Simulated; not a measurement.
# HI (hydrogen iodide) at HF/STO-3G

Aim: the electronic atomisation energy of HI (hydrogen iodide) at HF/STO-3G, from 3 runs. 

Program for the calculation: unnamed code.

33 further runs of the same task are left out: 33 set aside as unsound or not needed.

## 1. The system as given

The species is HI (2 atoms), meant as a singlet with charge 0. SMILES: `I`. The coordinates come from a PBE0-D4/def2-TZVP relaxation.

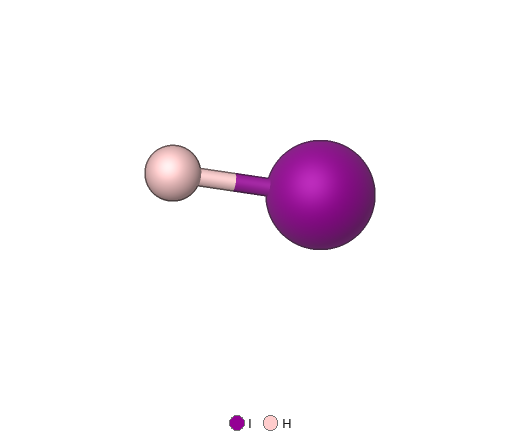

Viewed from a chosen angle; iodine purple, hydrogen pink.

## 2. The energy at HF/STO-3G

in.yaml

```yaml
crystal:
  periodic: [false, false, false]
  atoms:
    - {symbol: I, position_ang: [-0.683900, 0.245800, -0.346200]}
    - {symbol: H, position_ang: [0.683900, -0.245800, 0.346200]}
basis:
  gaussian: {orbitals: STO-3G}
hamiltonian: {xc: hf}
accuracy: high
output: {orbitals: {seedname: orbitals}}
```

Launch:

```
$ dft run in.yaml --threads 1 --pin off --max-ram 3480MiB --events-out events.jsonl --progress --plain --runs-dir runs
```

Output:

```text
Warning: RAYON_NUM_THREADS=1 ignored (pool sized by the plan → 1); use --threads N
Functional definition: HF
  name "HF"
  exchange = exact_x
  correlation = 0
324 factors; integrals over basis functions are off by at most 3.9e-9 eV
mean field evaluation 1: about -186431.5756 eV, gradient 9.5e0 eV
mean field evaluation 2: about -186431.5897 eV, gradient 9.5e0 eV
mean field evaluation 4: about -186432.1380 eV, gradient 3.1e-2 eV
mean field evaluation 8: about -186432.1375 eV, gradient 8.0e-6 eV
mean field -186432.13754980 eV, -6851.2546867135 hartree, gradient 1.9e-8 eV, S^2 0.000000; 0 other end points of the search recorded, 0 dependent functions left out
reference -186432.13754980 eV, -6851.2546867135 hartree; 27, 27 occupied and 1, 1 virtual orbitals, 324 factors
Total energy: -186432.13754980 eV, -6851.2546867135 hartree
```

Wall time 0.18 s (1 thread of Arm Neoverse V1, shared host).

## 3. The H atom, same level

in.yaml

```yaml
crystal:
  periodic: [false, false, false]
  atoms:
    - symbol: H
      position_ang: [0.000000, 0.000000, 0.000000]
basis:
  gaussian: {orbitals: STO-3G}
magnetization: {spin_polarized: true, initial_magnetization: 1}
hamiltonian: {xc: hf}
accuracy: high
```

Run the same way, it converges to -0.46658 Eh (log not shown).

## 4. The I atom at the same level

input.yaml

```yaml
crystal:
  periodic: [false, false, false]
  atoms:
    - {symbol: I, position_ang: [0.000000, 0.000000, 0.000000]}
basis:
  gaussian: {orbitals: STO-3G}
hamiltonian: {xc: hf}
accuracy: high
magnetization: {spin_polarized: true, initial_magnetization: 1}
```

Run the same way, it converges to -6850.67625 Eh (log not shown).

## 5. What came out

Level: HF/STO-3G.

| quantity | value |
| --- | --- |
| molecule: total energy | -6851.25469 Eh |
| molecule: HOMO energy | -7.97 eV |
| molecule: LUMO energy | 9.18 eV |
| molecule: HOMO–LUMO gap | 17.14 eV |
| H atom: total energy | -0.46658 Eh |
| H atom: ⟨S²⟩ | 0.750 |
| I atom: total energy | -6850.67625 Eh |
| I atom: ⟨S²⟩ | 0.750 |
| electronic atomisation energy | 3.044 eV |

In words: Taking the molecule apart into free atoms costs 3.04 eV (294 kJ/mol), before zero-point energy and without spin-orbit coupling. Hartree–Fock lacks the correlation of the bonding pairs, which as a rule makes this value much too low; in minimal bases other errors can mask that. In a minimal basis such a difference can be off by several eV, whatever the method. Relativity is left out (molecule) although the molecule holds a heavy atom. Relativity is left out (I atom) although the molecule holds a heavy atom.
